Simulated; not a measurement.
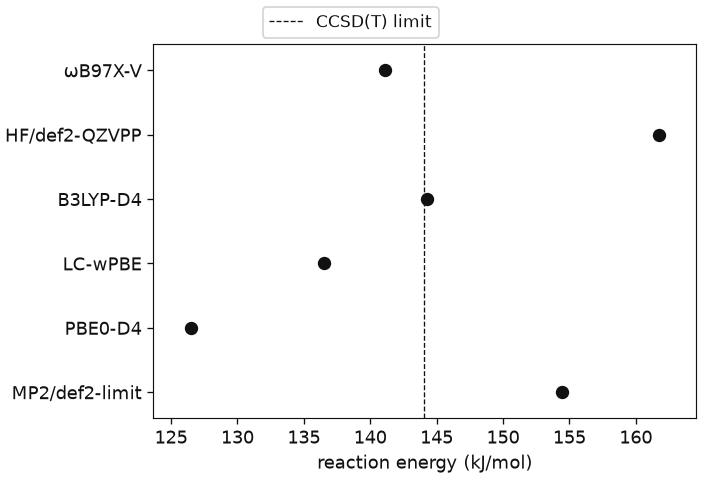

Electronic reaction energy of C₂H₇AlO₂ (C[O][Al]([CH3])[OH]) + SiH₃F (F[SiH3]) → CH₆AlFOSi ([CH3][Al]([OH])[SiH2]F) + CH₄O (CO) (SMILES in brackets) at several levels (functionals in def2-TZVPP unless a basis is named), isolated molecules at PBE0-D4 triple-zeta geometries, minima by their frequencies, no zero-point or thermal terms. The line is frozen-core CCSD(T) at the basis limit (MP2 extrapolated from triple and quadruple zeta, plus CCSD(T) less MP2 in a smaller set). No dispersion term is added to LC-wPBE.

**What range do the values span, the line included?**

From 126.5 kJ/mol (PBE0-D4) to 161.7 kJ/mol (HF/def2-QZVPP).

**Give the values.**

```csv
level,kJ/mol,less CCSD(T) limit
ωB97X-V,141.1,−3.0
HF/def2-QZVPP,161.7,17.6
B3LYP-D4,144.3,0.2
LC-wPBE,136.5,−7.6
PBE0-D4,126.5,−17.6
MP2/def2-limit,154.4,10.3
CCSD(T) limit,144.1,0.0
```

Caveats: one conformer of each flexible molecule.
